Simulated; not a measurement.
## Molecular dynamics of HfH5ClO4 (part 1 of 3)

System: HfH5ClO4.
Method: RKS PBE0-D4/def2-SVP.

It belongs to a series of runs on one base structure; here: dynamics from the highest image of the converged band. Figures and captions count atoms from 1; the log counts them from 0 in places.

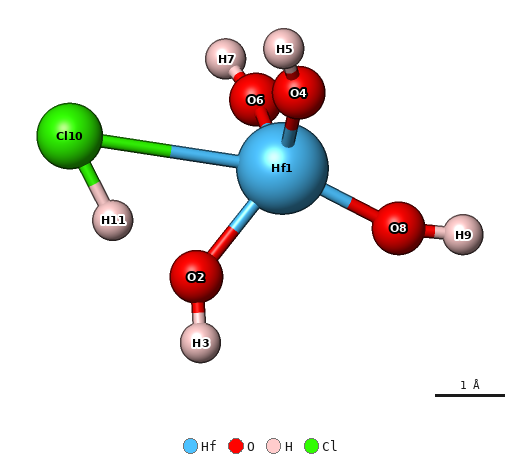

**Figure 1.** The input geometry (ball-and-stick view, seen at a tilt; atoms are numbered from 1 in the order of the input). Sticks mark near contacts.

## Key numbers

```tsv
quantity	value
outcome	finished
mean temperature over the second half	112 K
trajectory	113 steps, 56.5 fs
ensemble	nve
temperature in the input	300.0 K
time step	0.5 fs
potential energy (last step)	−22082.8023 eV
mean-field energy (last step)	−22082.6042 eV
largest force (length of the vector) (last step)	1.913 eV/Å
hardware	4 threads of Intel Xeon @ 2.50GHz (Skylake/Cascade Lake), 12 GiB of memory available, shared host
wall time	7.1 min (CPU time 26 min)
peak memory	0.38 GiB
```

## Notes

So short a trajectory is not equilibrated.

## Input file
```yaml
crystal:
  periodic: [false, false, false]
  atoms:
    - { symbol: Hf, position_ang: [-0.14921, -0.158638, 0.132477] }
    - { symbol: O, position_ang: [-0.050115, 0.160459, 2.137184] }
    - { symbol: H, position_ang: [-0.364427, -0.263119, 2.939346] }
    - { symbol: O, position_ang: [1.555955, -0.547567, -0.673898] }
    - { symbol: H, position_ang: [2.434289, -0.386279, -1.012404] }
    - { symbol: O, position_ang: [-1.16179, 1.17882, -0.811103] }
    - { symbol: H, position_ang: [-1.394744, 2.014161, -1.210441] }
    - { symbol: O, position_ang: [-1.173342, -1.784223, 0.030486] }
    - { symbol: H, position_ang: [-1.614589, -2.533269, -0.364591] }
    - { symbol: Cl, position_ang: [1.405274, 2.363543, 1.299892] }
    - { symbol: H, position_ang: [0.752001, 1.405513, 2.045953] }
basis:
  gaussian: { orbitals: def2-SVP }
hamiltonian:
  xc: pbe0
  dispersion: d4
md:
  timestep: 0.5
  n_steps: 113
  ensemble: nve
  temperature: 300.0
  initial_velocities: maxwell_boltzmann
  seed: 10666
```

Launch command:
```bash
dft run input.yaml --threads 4 --pin off --max-ram 5120MiB --backend cpu --events-out ev --progress --plain --runs-dir out
```

## The program's output
```
Engine: dft, x86_64-unknown-linux-gnu
Functional definition: PBE0
  parameter a = 0.25
  parameter kappa = 0.804
  parameter beta = 0.06672455060314922
  exchange = (1 - a)*pbe_x(kappa = kappa, mu = beta*pi^2/3) + a*exact_x
  correlation = pbe_c(beta = beta)
1343 factors; integrals over basis functions are off by at most 2.7e-4 eV
mean field evaluation 1: about -22066.1434 eV, gradient 9.8e1 eV
mean field evaluation 2: about -22022.9817 eV, gradient 1.8e2 eV
mean field evaluation 4: about -22082.6930 eV, gradient 6.7e0 eV
mean field evaluation 8: about -22082.8272 eV, gradient 3.1e-1 eV
mean field evaluation 16: about -22082.8274 eV, gradient 8.6e-5 eV
mean field -22082.82739044 eV, -811.5289383207 hartree, gradient 8.6e-5 eV, S^2 0.000000; 0 other end points of the search recorded, 0 dependent functions left out
the calculation of the forces begins
reference -22082.82745353 eV, -811.5289406391 hartree; 33, 33 occupied and 98, 98 virtual orbitals, 1343 factors
md step     0: t =     0.00 fs  T =   300.0 K  F+E_penalty+E_count = -22083.02981521 eV  E_kin = 0.349002 eV  conserved = -22082.68081321 eV  (27 SCF iters)
these checks for a lower state are left out or cut short: starts, cluster_reference, orbital_swaps, neighbouring_geometries, increment
1343 factors; integrals over basis functions are off by at most 2.7e-4 eV
mean field -22082.81875394 eV, -811.5286209352 hartree, gradient 1.4e-5 eV, S^2 0.000000; 0 other end points of the search recorded, 0 dependent functions left out
the calculation of the forces begins
reference -22082.81881702 eV, -811.5286232532 hartree; 33, 33 occupied and 98, 98 virtual orbitals, 1343 factors
md step     1: t =     0.50 fs  T =   292.6 K  F+E_penalty+E_count = -22083.02094969 eV  E_kin = 0.340430 eV  conserved = -22082.68051945 eV  (31 SCF iters, 3 dispersion substeps)
[... from here on the SCF iterations and repeated set-up lines of each step are left out, up to the last step ...]
md step     2: t =     1.00 fs  T =   274.3 K  F+E_penalty+E_count = -22082.99900941 eV  E_kin = 0.319153 eV  conserved = -22082.67985630 eV  (31 SCF iters, 3 dispersion substeps)
md step     3: t =     1.50 fs  T =   253.7 K  F+E_penalty+E_count = -22082.97430113 eV  E_kin = 0.295129 eV  conserved = -22082.67917234 eV  (31 SCF iters, 3 dispersion substeps)
md step     4: t =     2.00 fs  T =   239.7 K  F+E_penalty+E_count = -22082.95759258 eV  E_kin = 0.278830 eV  conserved = -22082.67876241 eV  (31 SCF iters, 3 dispersion substeps)
md step     5: t =     2.50 fs  T =   237.8 K  F+E_penalty+E_count = -22082.95538978 eV  E_kin = 0.276606 eV  conserved = -22082.67878353 eV  (31 SCF iters, 3 dispersion substeps)
md step     6: t =     3.00 fs  T =   247.7 K  F+E_penalty+E_count = -22082.96737727 eV  E_kin = 0.288149 eV  conserved = -22082.67922860 eV  (31 SCF iters, 3 dispersion substeps)
md step     7: t =     3.50 fs  T =   263.6 K  F+E_penalty+E_count = -22082.98654048 eV  E_kin = 0.306616 eV  conserved = -22082.67992497 eV  (31 SCF iters, 3 dispersion substeps)
md step     8: t =     4.00 fs  T =   276.3 K  F+E_penalty+E_count = -22083.00198210 eV  E_kin = 0.321420 eV  conserved = -22082.68056213 eV  (31 SCF iters, 3 dispersion substeps)
md step     9: t =     4.50 fs  T =   277.7 K  F+E_penalty+E_count = -22083.00387456 eV  E_kin = 0.323087 eV  conserved = -22082.68078752 eV  (31 SCF iters, 3 dispersion substeps)
md step    10: t =     5.00 fs  T =   265.2 K  F+E_penalty+E_count = -22082.98889782 eV  E_kin = 0.308501 eV  conserved = -22082.68039634 eV  (31 SCF iters, 3 dispersion substeps)
md step    11: t =     5.50 fs  T =   243.8 K  F+E_penalty+E_count = -22082.96318930 eV  E_kin = 0.283650 eV  conserved = -22082.67953922 eV  (31 SCF iters, 3 dispersion substeps)
md step    12: t =     6.00 fs  T =   224.4 K  F+E_penalty+E_count = -22082.93982083 eV  E_kin = 0.261084 eV  conserved = -22082.67873690 eV  (31 SCF iters, 3 dispersion substeps)
md step    13: t =     6.50 fs  T =   216.9 K  F+E_penalty+E_count = -22082.93087274 eV  E_kin = 0.252323 eV  conserved = -22082.67854963 eV  (31 SCF iters, 3 dispersion substeps)
md step    14: t =     7.00 fs  T =   223.5 K  F+E_penalty+E_count = -22082.93913426 eV  E_kin = 0.260022 eV  conserved = -22082.67911189 eV  (31 SCF iters, 3 dispersion substeps)
md step    15: t =     7.50 fs  T =   237.3 K  F+E_penalty+E_count = -22082.95612853 eV  E_kin = 0.276116 eV  conserved = -22082.68001219 eV  (31 SCF iters, 3 dispersion substeps)
md step    16: t =     8.00 fs  T =   247.2 K  F+E_penalty+E_count = -22082.96817752 eV  E_kin = 0.287524 eV  conserved = -22082.68065312 eV  (32 SCF iters, 3 dispersion substeps)
md step    17: t =     8.50 fs  T =   244.7 K  F+E_penalty+E_count = -22082.96536158 eV  E_kin = 0.284665 eV  conserved = -22082.68069693 eV  (30 SCF iters, 3 dispersion substeps)
md step    18: t =     9.00 fs  T =   229.2 K  F+E_penalty+E_count = -22082.94681586 eV  E_kin = 0.266611 eV  conserved = -22082.68020528 eV  (32 SCF iters, 3 dispersion substeps)
md step    19: t =     9.50 fs  T =   206.8 K  F+E_penalty+E_count = -22082.92002099 eV  E_kin = 0.240531 eV  conserved = -22082.67949027 eV  (32 SCF iters, 3 dispersion substeps)
md step    20: t =    10.00 fs  T =   186.7 K  F+E_penalty+E_count = -22082.89609695 eV  E_kin = 0.217199 eV  conserved = -22082.67889780 eV  (32 SCF iters, 3 dispersion substeps)
md step    21: t =    10.50 fs  T =   176.8 K  F+E_penalty+E_count = -22082.88436341 eV  E_kin = 0.205694 eV  conserved = -22082.67866911 eV  (32 SCF iters, 3 dispersion substeps)
md step    22: t =    11.00 fs  T =   180.1 K  F+E_penalty+E_count = -22082.88844308 eV  E_kin = 0.209555 eV  conserved = -22082.67888781 eV  (32 SCF iters, 3 dispersion substeps)
md step    23: t =    11.50 fs  T =   193.8 K  F+E_penalty+E_count = -22082.90489084 eV  E_kin = 0.225421 eV  conserved = -22082.67947016 eV  (32 SCF iters, 3 dispersion substeps)
md step    24: t =    12.00 fs  T =   210.1 K  F+E_penalty+E_count = -22082.92456121 eV  E_kin = 0.244382 eV  conserved = -22082.68017884 eV  (32 SCF iters, 3 dispersion substeps)
md step    25: t =    12.50 fs  T =   219.9 K  F+E_penalty+E_count = -22082.93644884 eV  E_kin = 0.255773 eV  conserved = -22082.68067579 eV  (32 SCF iters, 3 dispersion substeps)
md step    26: t =    13.00 fs  T =   216.9 K  F+E_penalty+E_count = -22082.93301413 eV  E_kin = 0.252359 eV  conserved = -22082.68065533 eV  (32 SCF iters, 3 dispersion substeps)
md step    27: t =    13.50 fs  T =   201.8 K  F+E_penalty+E_count = -22082.91480638 eV  E_kin = 0.234759 eV  conserved = -22082.68004785 eV  (32 SCF iters, 3 dispersion substeps)
md step    28: t =    14.00 fs  T =   182.4 K  F+E_penalty+E_count = -22082.89130022 eV  E_kin = 0.212136 eV  conserved = -22082.67916420 eV  (32 SCF iters, 3 dispersion substeps)
md step    29: t =    14.50 fs  T =   169.7 K  F+E_penalty+E_count = -22082.87598477 eV  E_kin = 0.197408 eV  conserved = -22082.67857692 eV  (32 SCF iters, 3 dispersion substeps)
md step    30: t =    15.00 fs  T =   171.1 K  F+E_penalty+E_count = -22082.87772797 eV  E_kin = 0.199019 eV  conserved = -22082.67870882 eV  (31 SCF iters, 3 dispersion substeps)
md step    31: t =    15.50 fs  T =   184.9 K  F+E_penalty+E_count = -22082.89452744 eV  E_kin = 0.215060 eV  conserved = -22082.67946721 eV  (31 SCF iters, 3 dispersion substeps)
md step    32: t =    16.00 fs  T =   201.6 K  F+E_penalty+E_count = -22082.91488275 eV  E_kin = 0.234562 eV  conserved = -22082.68032049 eV  (32 SCF iters, 3 dispersion substeps)
md step    33: t =    16.50 fs  T =   210.5 K  F+E_penalty+E_count = -22082.92567968 eV  E_kin = 0.244940 eV  conserved = -22082.68074015 eV  (32 SCF iters, 3 dispersion substeps)
md step    34: t =    17.00 fs  T =   206.0 K  F+E_penalty+E_count = -22082.92022379 eV  E_kin = 0.239674 eV  conserved = -22082.68055014 eV  (32 SCF iters, 3 dispersion substeps)
md step    35: t =    17.50 fs  T =   190.2 K  F+E_penalty+E_count = -22082.90115141 eV  E_kin = 0.221215 eV  conserved = -22082.67993680 eV  (32 SCF iters, 3 dispersion substeps)
md step    36: t =    18.00 fs  T =   170.7 K  F+E_penalty+E_count = -22082.87778902 eV  E_kin = 0.198542 eV  conserved = -22082.67924705 eV  (31 SCF iters, 3 dispersion substeps)
md step    37: t =    18.50 fs  T =   156.5 K  F+E_penalty+E_count = -22082.86083431 eV  E_kin = 0.182041 eV  conserved = -22082.67879305 eV  (31 SCF iters, 3 dispersion substeps)
md step    38: t =    19.00 fs  T =   153.6 K  F+E_penalty+E_count = -22082.85740019 eV  E_kin = 0.178649 eV  conserved = -22082.67875080 eV  (31 SCF iters, 3 dispersion substeps)
md step    39: t =    19.50 fs  T =   162.5 K  F+E_penalty+E_count = -22082.86815413 eV  E_kin = 0.189023 eV  conserved = -22082.67913098 eV  (32 SCF iters, 3 dispersion substeps)
md step    40: t =    20.00 fs  T =   178.2 K  F+E_penalty+E_count = -22082.88713447 eV  E_kin = 0.207352 eV  conserved = -22082.67978290 eV  (32 SCF iters, 3 dispersion substeps)
md step    41: t =    20.50 fs  T =   192.4 K  F+E_penalty+E_count = -22082.90419851 eV  E_kin = 0.223775 eV  conserved = -22082.68042371 eV  (32 SCF iters, 3 dispersion substeps)
md step    42: t =    21.00 fs  T =   196.7 K  F+E_penalty+E_count = -22082.90953789 eV  E_kin = 0.228814 eV  conserved = -22082.68072352 eV  (32 SCF iters, 3 dispersion substeps)
md step    43: t =    21.50 fs  T =   187.7 K  F+E_penalty+E_count = -22082.89880709 eV  E_kin = 0.218344 eV  conserved = -22082.68046343 eV  (32 SCF iters, 3 dispersion substeps)
md step    44: t =    22.00 fs  T =   169.0 K  F+E_penalty+E_count = -22082.87633297 eV  E_kin = 0.196612 eV  conserved = -22082.67972125 eV  (32 SCF iters, 3 dispersion substeps)
md step    45: t =    22.50 fs  T =   150.2 K  F+E_penalty+E_count = -22082.85368813 eV  E_kin = 0.174767 eV  conserved = -22082.67892151 eV  (32 SCF iters, 3 dispersion substeps)
md step    46: t =    23.00 fs  T =   141.4 K  F+E_penalty+E_count = -22082.84311509 eV  E_kin = 0.164513 eV  conserved = -22082.67860217 eV  (32 SCF iters, 3 dispersion substeps)
md step    47: t =    23.50 fs  T =   146.5 K  F+E_penalty+E_count = -22082.84946037 eV  E_kin = 0.170463 eV  conserved = -22082.67899782 eV  (32 SCF iters, 3 dispersion substeps)
md step    48: t =    24.00 fs  T =   160.6 K  F+E_penalty+E_count = -22082.86671179 eV  E_kin = 0.186883 eV  conserved = -22082.67982840 eV  (31 SCF iters, 3 dispersion substeps)
md step    49: t =    24.50 fs  T =   173.3 K  F+E_penalty+E_count = -22082.88215593 eV  E_kin = 0.201623 eV  conserved = -22082.68053273 eV  (32 SCF iters, 3 dispersion substeps)
md step    50: t =    25.00 fs  T =   175.4 K  F+E_penalty+E_count = -22082.88478421 eV  E_kin = 0.204079 eV  conserved = -22082.68070550 eV  (32 SCF iters, 3 dispersion substeps)
md step    51: t =    25.50 fs  T =   164.4 K  F+E_penalty+E_count = -22082.87156330 eV  E_kin = 0.191240 eV  conserved = -22082.68032295 eV  (32 SCF iters, 3 dispersion substeps)
md step    52: t =    26.00 fs  T =   144.8 K  F+E_penalty+E_count = -22082.84805489 eV  E_kin = 0.168402 eV  conserved = -22082.67965241 eV  (32 SCF iters, 3 dispersion substeps)
md step    53: t =    26.50 fs  T =   125.0 K  F+E_penalty+E_count = -22082.82447191 eV  E_kin = 0.145434 eV  conserved = -22082.67903801 eV  (31 SCF iters, 3 dispersion substeps)
md step    54: t =    27.00 fs  T =   113.1 K  F+E_penalty+E_count = -22082.81033527 eV  E_kin = 0.131596 eV  conserved = -22082.67873963 eV  (31 SCF iters, 3 dispersion substeps)
md step    55: t =    27.50 fs  T =   113.0 K  F+E_penalty+E_count = -22082.81031152 eV  E_kin = 0.131447 eV  conserved = -22082.67886488 eV  (32 SCF iters, 3 dispersion substeps)
md step    56: t =    28.00 fs  T =   123.0 K  F+E_penalty+E_count = -22082.82244777 eV  E_kin = 0.143090 eV  conserved = -22082.67935801 eV  (30 SCF iters, 3 dispersion substeps)
md step    57: t =    28.50 fs  T =   136.7 K  F+E_penalty+E_count = -22082.83906620 eV  E_kin = 0.159051 eV  conserved = -22082.68001558 eV  (32 SCF iters, 3 dispersion substeps)
md step    58: t =    29.00 fs  T =   145.7 K  F+E_penalty+E_count = -22082.85003908 eV  E_kin = 0.169503 eV  conserved = -22082.68053607 eV  (32 SCF iters, 3 dispersion substeps)
md step    59: t =    29.50 fs  T =   143.5 K  F+E_penalty+E_count = -22082.84755263 eV  E_kin = 0.166923 eV  conserved = -22082.68062929 eV  (32 SCF iters, 3 dispersion substeps)
md step    60: t =    30.00 fs  T =   129.2 K  F+E_penalty+E_count = -22082.83053985 eV  E_kin = 0.150357 eV  conserved = -22082.68018327 eV  (32 SCF iters, 3 dispersion substeps)
md step    61: t =    30.50 fs  T =   109.0 K  F+E_penalty+E_count = -22082.80620509 eV  E_kin = 0.126803 eV  conserved = -22082.67940244 eV  (33 SCF iters, 3 dispersion substeps)
md step    62: t =    31.00 fs  T =    92.8 K  F+E_penalty+E_count = -22082.78669752 eV  E_kin = 0.107938 eV  conserved = -22082.67875986 eV  (32 SCF iters, 3 dispersion substeps)
md step    63: t =    31.50 fs  T =    88.7 K  F+E_penalty+E_count = -22082.78186600 eV  E_kin = 0.103169 eV  conserved = -22082.67869684 eV  (32 SCF iters, 3 dispersion substeps)
md step    64: t =    32.00 fs  T =    97.5 K  F+E_penalty+E_count = -22082.79266233 eV  E_kin = 0.113395 eV  conserved = -22082.67926697 eV  (32 SCF iters, 3 dispersion substeps)
md step    65: t =    32.50 fs  T =   112.0 K  F+E_penalty+E_count = -22082.81037616 eV  E_kin = 0.130302 eV  conserved = -22082.68007456 eV  (33 SCF iters, 3 dispersion substeps)
md step    66: t =    33.00 fs  T =   122.0 K  F+E_penalty+E_count = -22082.82254169 eV  E_kin = 0.141946 eV  conserved = -22082.68059543 eV  (32 SCF iters, 3 dispersion substeps)
md step    67: t =    33.50 fs  T =   120.6 K  F+E_penalty+E_count = -22082.82085955 eV  E_kin = 0.140302 eV  conserved = -22082.68055788 eV  (32 SCF iters, 3 dispersion substeps)
md step    68: t =    34.00 fs  T =   107.8 K  F+E_penalty+E_count = -22082.80550425 eV  E_kin = 0.125450 eV  conserved = -22082.68005427 eV  (32 SCF iters, 3 dispersion substeps)
md step    69: t =    34.50 fs  T =    89.9 K  F+E_penalty+E_count = -22082.78394689 eV  E_kin = 0.104555 eV  conserved = -22082.67939229 eV  (32 SCF iters, 3 dispersion substeps)
md step    70: t =    35.00 fs  T =    75.1 K  F+E_penalty+E_count = -22082.76631412 eV  E_kin = 0.087422 eV  conserved = -22082.67889194 eV  (33 SCF iters, 3 dispersion substeps)
md step    71: t =    35.50 fs  T =    70.2 K  F+E_penalty+E_count = -22082.76037184 eV  E_kin = 0.081615 eV  conserved = -22082.67875655 eV  (32 SCF iters, 3 dispersion substeps)
md step    72: t =    36.00 fs  T =    76.7 K  F+E_penalty+E_count = -22082.76824173 eV  E_kin = 0.089212 eV  conserved = -22082.67902971 eV  (32 SCF iters, 3 dispersion substeps)
md step    73: t =    36.50 fs  T =    91.2 K  F+E_penalty+E_count = -22082.78567268 eV  E_kin = 0.106076 eV  conserved = -22082.67959622 eV  (32 SCF iters, 3 dispersion substeps)
md step    74: t =    37.00 fs  T =   106.3 K  F+E_penalty+E_count = -22082.80388940 eV  E_kin = 0.123677 eV  conserved = -22082.68021205 eV  (32 SCF iters, 3 dispersion substeps)
md step    75: t =    37.50 fs  T =   114.2 K  F+E_penalty+E_count = -22082.81348415 eV  E_kin = 0.132907 eV  conserved = -22082.68057750 eV  (29 SCF iters, 3 dispersion substeps)
md step    76: t =    38.00 fs  T =   110.6 K  F+E_penalty+E_count = -22082.80909980 eV  E_kin = 0.128633 eV  conserved = -22082.68046695 eV  (32 SCF iters, 3 dispersion substeps)
md step    77: t =    38.50 fs  T =    97.1 K  F+E_penalty+E_count = -22082.79280486 eV  E_kin = 0.112919 eV  conserved = -22082.67988566 eV  (32 SCF iters, 3 dispersion substeps)
md step    78: t =    39.00 fs  T =    81.4 K  F+E_penalty+E_count = -22082.77381861 eV  E_kin = 0.094679 eV  conserved = -22082.67913984 eV  (32 SCF iters, 3 dispersion substeps)
md step    79: t =    39.50 fs  T =    73.1 K  F+E_penalty+E_count = -22082.76368894 eV  E_kin = 0.084990 eV  conserved = -22082.67869908 eV  (32 SCF iters, 3 dispersion substeps)
md step    80: t =    40.00 fs  T =    77.6 K  F+E_penalty+E_count = -22082.76915608 eV  E_kin = 0.090282 eV  conserved = -22082.67887369 eV  (32 SCF iters, 3 dispersion substeps)
md step    81: t =    40.50 fs  T =    92.8 K  F+E_penalty+E_count = -22082.78754160 eV  E_kin = 0.107988 eV  conserved = -22082.67955363 eV  (32 SCF iters, 3 dispersion substeps)
md step    82: t =    41.00 fs  T =   110.2 K  F+E_penalty+E_count = -22082.80842606 eV  E_kin = 0.128145 eV  conserved = -22082.68028113 eV  (32 SCF iters, 3 dispersion substeps)
md step    83: t =    41.50 fs  T =   120.3 K  F+E_penalty+E_count = -22082.82050581 eV  E_kin = 0.139896 eV  conserved = -22082.68060938 eV  (32 SCF iters, 3 dispersion substeps)
md step    84: t =    42.00 fs  T =   118.6 K  F+E_penalty+E_count = -22082.81841119 eV  E_kin = 0.138013 eV  conserved = -22082.68039838 eV  (32 SCF iters, 3 dispersion substeps)
md step    85: t =    42.50 fs  T =   107.6 K  F+E_penalty+E_count = -22082.80503392 eV  E_kin = 0.125205 eV  conserved = -22082.67982864 eV  (32 SCF iters, 3 dispersion substeps)
md step    86: t =    43.00 fs  T =    94.3 K  F+E_penalty+E_count = -22082.78894733 eV  E_kin = 0.109726 eV  conserved = -22082.67922179 eV  (32 SCF iters, 3 dispersion substeps)
md step    87: t =    43.50 fs  T =    86.5 K  F+E_penalty+E_count = -22082.77948383 eV  E_kin = 0.100625 eV  conserved = -22082.67885849 eV  (32 SCF iters, 3 dispersion substeps)
md step    88: t =    44.00 fs  T =    88.9 K  F+E_penalty+E_count = -22082.78229322 eV  E_kin = 0.103411 eV  conserved = -22082.67888192 eV  (32 SCF iters, 3 dispersion substeps)
md step    89: t =    44.50 fs  T =   101.2 K  F+E_penalty+E_count = -22082.79702055 eV  E_kin = 0.117748 eV  conserved = -22082.67927206 eV  (32 SCF iters, 3 dispersion substeps)
md step    90: t =    45.00 fs  T =   118.4 K  F+E_penalty+E_count = -22082.81760463 eV  E_kin = 0.137744 eV  conserved = -22082.67986029 eV  (32 SCF iters, 3 dispersion substeps)
md step    91: t =    45.50 fs  T =   132.9 K  F+E_penalty+E_count = -22082.83497370 eV  E_kin = 0.154596 eV  conserved = -22082.68037780 eV  (32 SCF iters, 3 dispersion substeps)
md step    92: t =    46.00 fs  T =   138.2 K  F+E_penalty+E_count = -22082.84129004 eV  E_kin = 0.160736 eV  conserved = -22082.68055425 eV  (32 SCF iters, 3 dispersion substeps)
md step    93: t =    46.50 fs  T =   132.3 K  F+E_penalty+E_count = -22082.83411948 eV  E_kin = 0.153862 eV  conserved = -22082.68025774 eV  (32 SCF iters, 3 dispersion substeps)
md step    94: t =    47.00 fs  T =   119.2 K  F+E_penalty+E_count = -22082.81833442 eV  E_kin = 0.138721 eV  conserved = -22082.67961320 eV  (29 SCF iters, 3 dispersion substeps)
md step    95: t =    47.50 fs  T =   107.5 K  F+E_penalty+E_count = -22082.80403428 eV  E_kin = 0.125046 eV  conserved = -22082.67898855 eV  (33 SCF iters, 3 dispersion substeps)
md step    96: t =    48.00 fs  T =   104.9 K  F+E_penalty+E_count = -22082.80084708 eV  E_kin = 0.122057 eV  conserved = -22082.67879038 eV  (32 SCF iters, 3 dispersion substeps)
md step    97: t =    48.50 fs  T =   114.0 K  F+E_penalty+E_count = -22082.81178930 eV  E_kin = 0.132620 eV  conserved = -22082.67916945 eV  (31 SCF iters, 3 dispersion substeps)
md step    98: t =    49.00 fs  T =   129.9 K  F+E_penalty+E_count = -22082.83105560 eV  E_kin = 0.151175 eV  conserved = -22082.67988047 eV  (31 SCF iters, 3 dispersion substeps)
md step    99: t =    49.50 fs  T =   143.8 K  F+E_penalty+E_count = -22082.84772273 eV  E_kin = 0.167263 eV  conserved = -22082.68045985 eV  (32 SCF iters, 3 dispersion substeps)
md step   100: t =    50.00 fs  T =   148.0 K  F+E_penalty+E_count = -22082.85273241 eV  E_kin = 0.172161 eV  conserved = -22082.68057123 eV  (32 SCF iters, 3 dispersion substeps)
```
